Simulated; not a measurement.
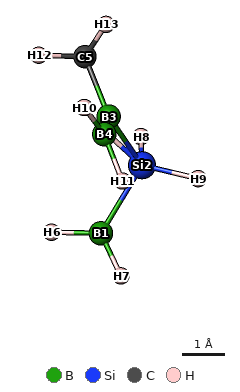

Starting structure of CH₉B₃Si. Style: ball-and-stick. Shown from a free direction.

The run was meant to prepare an end point of a later path (hydrogen shift) calculation, from a guessed geometry; whether the relaxed structure still is that end point isn't judged here.

Theory: UKS PBE-D4/6-31G.

Input file:
```yaml
crystal:
  periodic: [false, false, false]
  atoms:
    - { symbol: B, position_ang: [-2.1143, -0.1117, 1.2819] }
    - { symbol: Si, position_ang: [-1.2263, -0.6403, -0.328] }
    - { symbol: B, position_ang: [0.5864, -0.0208, -0.2613] }
    - { symbol: B, position_ang: [1.6801, -0.5437, 0.9718] }
    - { symbol: C, position_ang: [1.1852, 0.9744, -1.361] }
    - { symbol: H, position_ang: [-2.2486, 1.0992, 1.5228] }
    - { symbol: H, position_ang: [-2.5987, -0.8683, 2.005] }
    - { symbol: H, position_ang: [-1.8463, -0.0501, -1.5162] }
    - { symbol: H, position_ang: [-1.2393, -2.088, -0.3707] }
    - { symbol: H, position_ang: [2.7291, -0.1853, 1.0565] }
    - { symbol: H, position_ang: [1.1788, -1.2983, 1.8134] }
    - { symbol: H, position_ang: [1.5449, 1.9226, -0.833] }
    - { symbol: H, position_ang: [1.9885, 0.5377, -1.8883] }
    - { symbol: H, position_ang: [-0.49534, 0.33428, -0.53086] }
magnetization:
  spin_polarized: true
basis:
  gaussian: { orbitals: "6-31G" }
hamiltonian:
  xc: pbe
  dispersion: d4
relax:
  f_tol: 0.02
  max_steps: 50
```

Command:
```bash
dft run input.yaml --threads 2 --pin off --max-ram 3072MiB --backend cpu --events-out ev --progress --plain --runs-dir out
```

What does the optimiser find from here?

Answer. The largest move after the best rigid fit is that of H10, 1.71 Å. By element the largest moves are H 1.71 Å, B 1.08 Å, Si 0.79 Å, C 0.62 Å. Near-neighbour distances that change, for instance: Si2–H14 1.235 → 2.762 Å, B3–H8 2.737 → 1.306 Å, B4–C5 2.827 → 1.745 Å, Si2–B4 3.185 → 2.104 Å. Bonds break: Si2–H14 (1.24 → 2.76 Å). Bond angles that change, for instance: Si2–B3–H14 38.3° → 108.2°, Si2–B3–B4 121.7° → 62.2°, B4–B3–C5 116.2° → 59.8°. After 33 accepted moves (37 points after the start) the energy has fallen by 7.537 eV. Largest force component: 8.3 eV/Å at the start, 0.011 eV/Å at the end. The line search rejected the trial steps at points 17, 24, 32, 36 of the run, counted from 0. The forces were under the threshold at step 33 (counted from 0), but the run went on from there.

History of the run:

| step | E − E(0), eV | largest force component, eV/Å | note |
| --- | --- | --- | --- |
| 0 | 0.0000 | 8.2917 |  |
| 1 | -2.2645 | 4.0707 |  |
| 2 | -3.5447 | 1.6458 |  |
| 3 | -4.2861 | 1.2198 |  |
| 4 | -4.7785 | 1.1867 |  |
| 5 | -5.0611 | 1.0036 |  |
| 6 | -5.3171 | 0.8157 |  |
| 7 | -5.4840 | 0.8893 |  |
| 8 | -5.6593 | 0.8837 |  |
| 9 | -5.8528 | 0.8006 |  |
| 10 | -6.0004 | 1.0584 |  |
| 11 | -6.1244 | 1.9917 |  |
| 13 | -6.4821 | 0.6786 |  |
| 14 | -6.6772 | 0.8432 |  |
| 16 | -7.0251 | 0.3769 |  |
| 17 | -7.0014 | 0.7686 | rejected |
| 19 | -7.0990 | 0.1804 |  |
| 20 | -7.1114 | 0.1570 |  |
| 21 | -7.1522 | 0.2834 |  |
| 23 | -7.3617 | 0.5043 |  |
| 24 | -7.3317 | 1.2801 | rejected |
| 26 | -7.4736 | 0.4809 |  |
| 27 | -7.4974 | 0.3561 |  |
| 28 | -7.5237 | 0.1427 |  |
| 30 | -7.5323 | 0.1223 |  |
| 31 | -7.5354 | 0.0374 |  |
| 33 | -7.5358 | 0.0164 |  |
| 34 | -7.5362 | 0.0471 |  |
| 36 | -7.5368 | 0.0351 | rejected |
| 37 | -7.5372 | 0.0107 |  |

Final geometry:

```xyz
14

B    -2.3558   -0.5362    1.4624
Si   -0.7857   -0.8802    0.2759
B     0.0817    0.8599   -0.6233
B     1.2013   -0.2222    0.4927
C     1.5163    0.5804   -1.0240
H    -2.9794    0.4887    1.3894
H    -2.6424   -1.3387    2.3126
H    -0.8519    0.1727   -1.2245
H    -0.8522   -2.1335   -0.5772
H     1.6806   -1.3256    0.3266
H     1.4257    0.3486    1.5250
H     2.2516    1.3880   -0.9340
H     1.7817   -0.1664   -1.7794
H    -0.3473    1.8263   -0.0602
```

The end point in the same view:

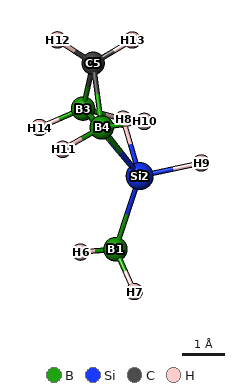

Cost: the PBE-D4/6-31G relaxation behind this (14 atoms in its input) took 2 min of wall time on 2 threads of Arm Neoverse V1, with a peak memory of 0.18 GiB. The host was shared, and the program was a development build.
